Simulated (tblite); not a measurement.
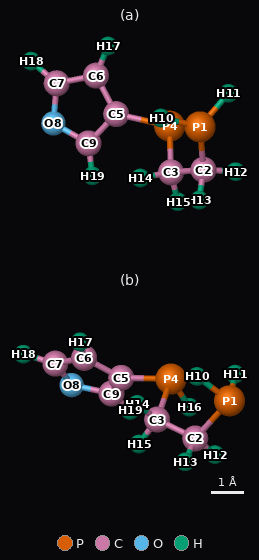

The structure of C$_{6}$H$_{10}$OP$_{2}$ before (top) and after (bottom) a relaxation, at one scale.

Style: ball-and-stick. Shown from a free direction.

These are results of tblite, GFN2-xTB geometry optimisation, gas phase, not measurements. 

> Summarise the run.

After 216 geometry steps the energy has fallen by 278.4 kJ/mol. H19 moves most after the best rigid fit: 1.99 Å. Largest moves by element: H 1.99 Å, C 1.12 Å, P 1.00 Å, O 0.96 Å. Near-neighbour distances that change, for instance: P1–C2 1.800 → 1.860 Å, C2–H13 1.148 → 1.096 Å, C5–C6 1.391 → 1.425 Å, C2–C3 1.490 → 1.523 Å. Among the angles between lasting bonds that change: H10–P1–H11 117.8° → 91.8°, C2–P1–H10 118.8° → 95.5°, C2–P1–H11 117.6° → 95.6°.

The GFN2-xTB geometry optimisation behind this (19 atoms in its input) took 2 s on one thread of Arm Neoverse V1, with a peak memory of 0.18 GiB. The host was shared, so the time is rough.
